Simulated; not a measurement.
A series of calculations on GaN₂H₆OBr

Part 1: Relaxation

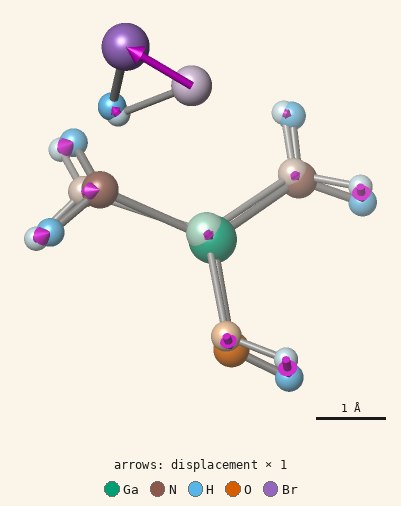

This is a relaxation of GaN2H6OBr. The starting structure is drawn faded, the final one solid; purple arrows show the displacements, at their true length. The two geometries are superimposed by the best rigid fit.

A ball-and-stick model, seen from a free direction.

The run was meant to prepare an end point of a later path (reaction) calculation, from a guessed geometry; whether the relaxed structure still is that end point isn't judged here.

All numbers below come from an electronic-structure code, RHF/def2-SVP.

The input:
```yaml
crystal:
  periodic: [false, false, false]
  atoms:
    - { symbol: Ga, position_ang: [-0.08935, -0.209601, 0.188994] }
    - { symbol: "N", position_ang: [-0.167674, -0.171546, 2.080803] }
    - { symbol: H, position_ang: [-0.95801, -0.576959, 2.546903] }
    - { symbol: H, position_ang: [0.67281, -0.415639, 2.572968] }
    - { symbol: O, position_ang: [1.549701, -0.089591, -0.46989] }
    - { symbol: H, position_ang: [1.697383, -0.004812, -1.396643] }
    - { symbol: "N", position_ang: [-1.560553, -0.443449, -0.841789] }
    - { symbol: H, position_ang: [-2.49191, -0.430719, -0.475377] }
    - { symbol: H, position_ang: [-1.569144, -0.279803, -1.829297] }
    - { symbol: Br, position_ang: [-0.468298, 3.275133, 1.108773] }
    - { symbol: H, position_ang: [-0.332154, 2.074386, 1.987855] }
basis:
  gaussian: { orbitals: def2-SVP }
hamiltonian:
  xc: hf
relax:
  f_tol: 0.03
  max_steps: 50
output:
  orbitals: {}
```

Run as
```bash
dft run input.yaml --threads 4 --pin off --max-ram 5120MiB --backend cpu --events-out ev --progress --plain --runs-dir out
```

Which element moves most?

Answer. Bromine: up to 1.14 Å, against 0.47 Å for hydrogen.

What happened in the run?

Answer. Br10 moves most after the best rigid fit: 1.14 Å. Largest moves by element: Br 1.14 Å, H 0.47 Å, N 0.32 Å, O 0.31 Å, Ga 0.15 Å. Some distances before and after: Br10–H11 1.494 → 1.428 Å, Ga1–N2 1.894 → 1.838 Å. Over 12 accepted moves (13 points after the start) the energy falls by 0.158 eV. The largest force component goes from 1.2 to 0.0075 eV/Å. The line search rejected the trial step at point 5 of the run, counted from 0. The run took 11 s on 4 threads of AMD EPYC 9R45 96-Core Processor (Zen 5) (shared host), peak memory 0.39 GiB.

Limits of the set-up: the start holds two separate molecules, 2.3 Å apart at their closest, whose relative position is a soft coordinate and is computed without a dispersion correction; Hartree-Fock leaves out electron correlation.

Part 2: Relaxation

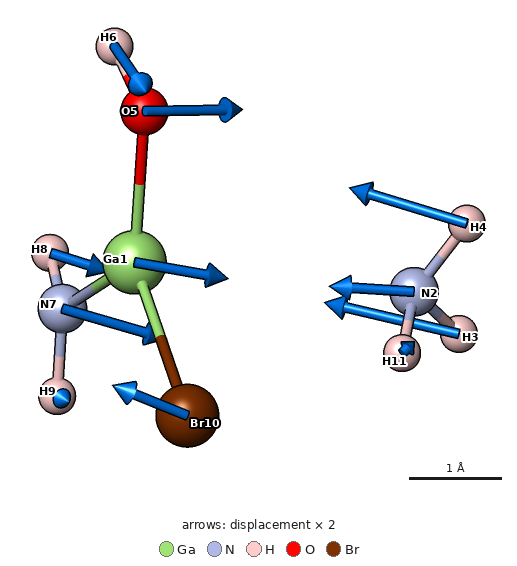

A relaxation of GaN$_{2}$H$_{6}$OBr. The starting structure is drawn; blue arrows show the displacements, 2 times their true length. The two geometries are superimposed by the best rigid fit.

The picture is a ball-and-stick view, seen at a tilt.

The run was meant to prepare an end point of a later path (reaction) calculation, from a guessed geometry; whether the relaxed structure still is that end point isn't judged here.

Level of theory: RHF/def2-SVP. Set-up: no spin polarisation; force threshold 0.03 eV/Å; at most 50 steps.

### What did the optimiser do to the structure, and how much energy did it gain?

The largest move after the best rigid fit is that of H3, 0.77 Å. Largest moves by element: H 0.77 Å, O 0.65 Å, N 0.62 Å, Ga 0.54 Å, Br 0.47 Å. Among the contacts that change: Ga1–N2 3.114 → 2.102 Å, Ga1–N7 1.804 → 1.842 Å, Ga1–O5 1.764 → 1.798 Å, Ga1–Br10 2.392 → 2.364 Å. New bonds form, among them: Ga1–N2 (3.11 → 2.10 Å). Bond angles that change, for instance: O5–Ga1–N7 125.4° → 120.6°, Ga1–N7–H8 123.6° → 119.1°, N7–Ga1–Br10 118.6° → 115.1°. Among other motions, groups turn about Ga1–O5 by about 105°. The energy falls by 84.8 kJ/mol in 18 accepted moves (19 points after the start). The largest force component goes from 1.1 to 0.0068 eV/Å. The line search rejected the trial step at point 15 of the run, counted from 0. The forces were under the threshold at step 16 (counted from 0), but the run went on from there.

Limits of the set-up: the start holds two separate molecules, 2.8 Å apart at their closest, whose relative position is a soft coordinate and is computed without a dispersion correction; Hartree-Fock leaves out electron correlation.

Part 3: Path

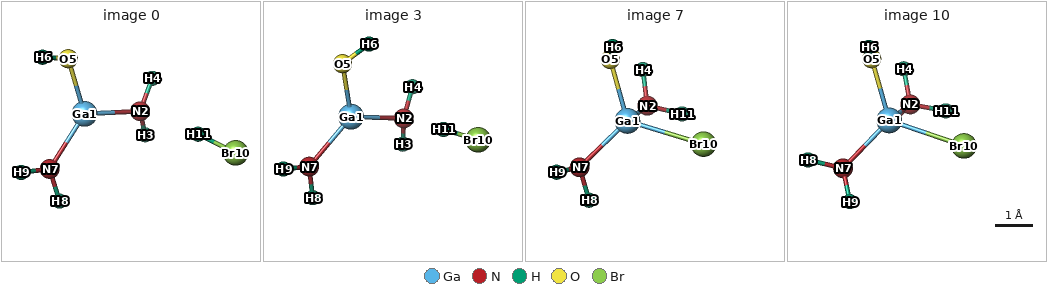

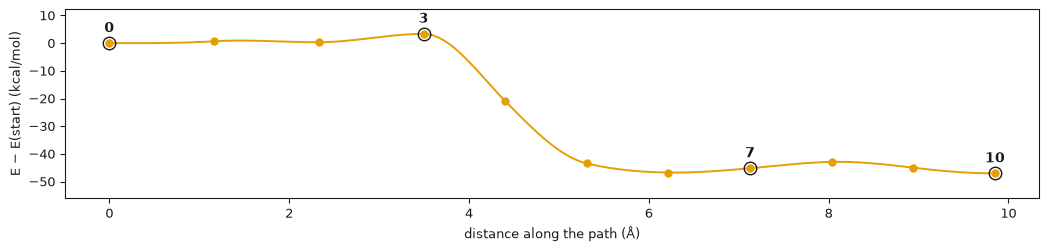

A search for the minimum-energy path of GaN2H6OBr by the nudged elastic band. Images are numbered from 0 (start) to 10 (end). Style: ball-and-stick. Shown at a tilt.

The calculation used an electronic-structure code, RHF/def2-SVP. Run with 9 movable images; climbing image; force threshold 0.03 eV/Å; iteration limit 60; starting path through a guess of the saddle point.

Question: Describe the mechanism and the energy profile.

Answer: The highest point, image 3, lies 3.4 kcal/mol above the start and 50.4 kcal/mol above the end; the end is at −47.0 kcal/mol relative to the start. The profile has 3 maxima (images 1, 3, 8) with a dip at image 6 (−46.7 kcal/mol), so the process runs in steps. The path has more than one stage, and so few images may leave a stage unresolved. Breaking: Br10–H11 (1.43 → 1.58 at the top → 3.24 Å). Forming: Ga1–Br10 (4.43 → 3.68 at the top → 2.36 Å), N2–H11 (2.09 → 1.47 at the top → 1.01 Å). The band converged in 32 iterations. The largest component of the band force went from 24 to 0.021 eV/Å. The climbing image converged on the top of the path. Its vibrational analysis gives one imaginary mode (825i cm⁻¹), as a transition state must have.

Limits of the set-up: Hartree-Fock leaves out electron correlation.
